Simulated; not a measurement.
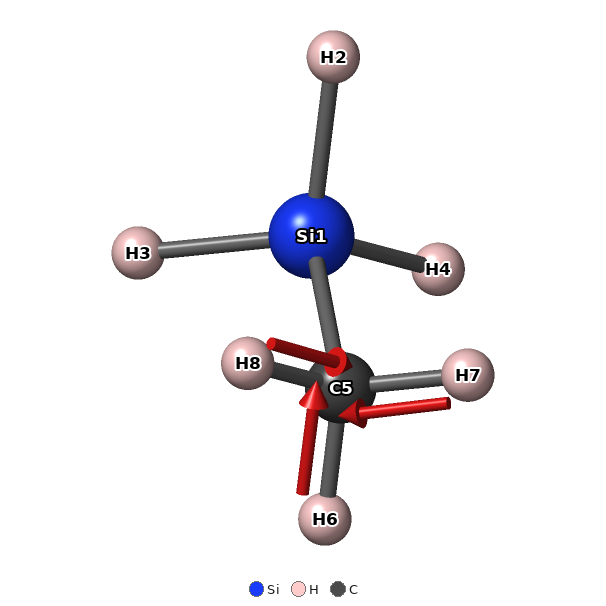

The arrows show one normal mode. Harmonic vibrations computed with RKS PBE0-D4/def2-TZVP at a stationary point of the same level.

Question: Describe the motion.

Answer: Mostly in-phase stretching of 3 C–H bonds.

Question: Estimate its harmonic wavenumber.

Answer: 3055 cm⁻¹; it is mode 16 of 18 counted from the lowest.

A run of the PBE0-D4/def2-TZVP vibrational analysis behind this (8 atoms in its input) took 20 s of wall time on 8 threads of Arm Neoverse N1. The host was shared, and the program was a development build.
